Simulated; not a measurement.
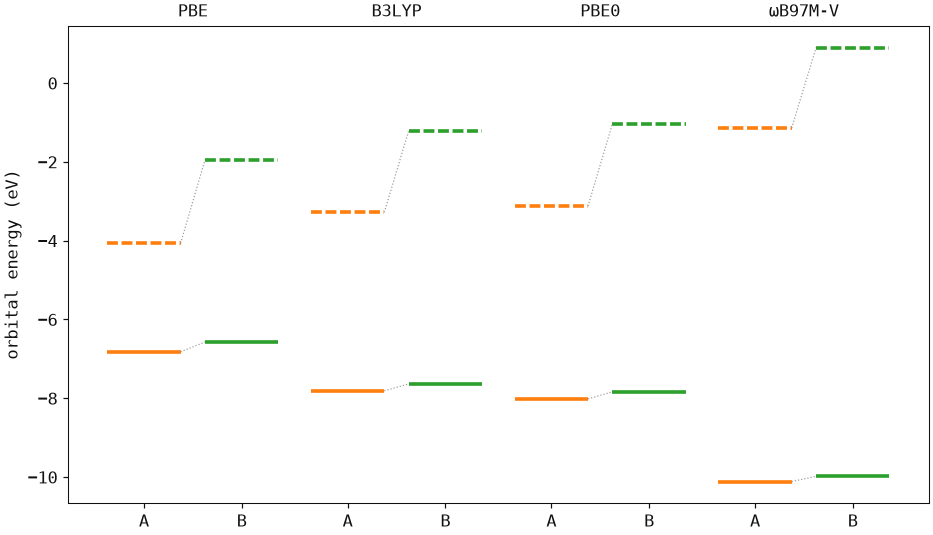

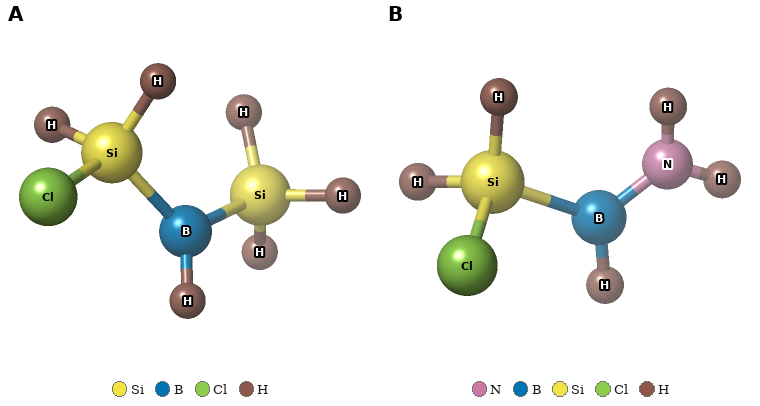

One change: A, BSi₂H₆Cl (SMILES [SiH3]B[SiH2]Cl), becomes B, BSiNH₅Cl (SMILES NB[SiH2]Cl). SiH₃ on B is replaced by NH₂. HOMO (solid) and LUMO (dashed) computed in def2-TZVPP at PBE0-D4/def2-TZVP geometries, both minima by their frequencies, gas phase. Empty levels above zero depend strongly on the basis.

> What does the change do to HOMO and LUMO?

PBE: the HOMO rises by 0.25 eV, the LUMO rises by 2.12 eV, and the separation goes from 2.75 to 4.63 eV. B3LYP: the HOMO rises by 0.17 eV, the LUMO rises by 2.07 eV, and the separation goes from 4.53 to 6.43 eV. PBE0: the HOMO rises by 0.18 eV, the LUMO rises by 2.09 eV, and the separation goes from 4.89 to 6.80 eV. ωB97M-V: the HOMO rises by 0.13 eV, the LUMO rises by 2.04 eV, and the separation goes from 8.98 to 10.88 eV.

> Do the functionals agree on the effect?

They agree on the direction for both levels; the HOMO shift lies between 0.13 and 0.25 eV and the LUMO shift between 2.04 and 2.12 eV, while the separations themselves differ by up to 6.3 eV between functionals.

Caveats: one conformer of each flexible molecule.
